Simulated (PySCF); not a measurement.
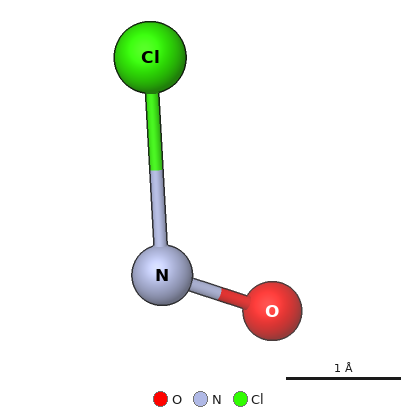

Distant atoms are faded towards the background colour. Computed geometry: PBE0-D3(BJ)/def2-SVP optimisation. No frequency run is at hand to confirm it as a minimum. Masses are those of the most abundant isotopes; constants are for the rigid equilibrium geometry.

Question: What kind of rotor is it, and what are its rotational constants in MHz?

Answer: An asymmetric top (Cs): A = 89431, B = 5785, C = 5434 MHz. Ray's parameter κ is −0.99, close to the prolate limit.

Timing: the PBE0-D3(BJ)/def2-SVP geometry optimisation behind this (3 atoms in its input) needed 2.5 s (wall time) on one thread of Arm Neoverse V2, with a peak memory of 0.26 GiB. The host was shared with other jobs.
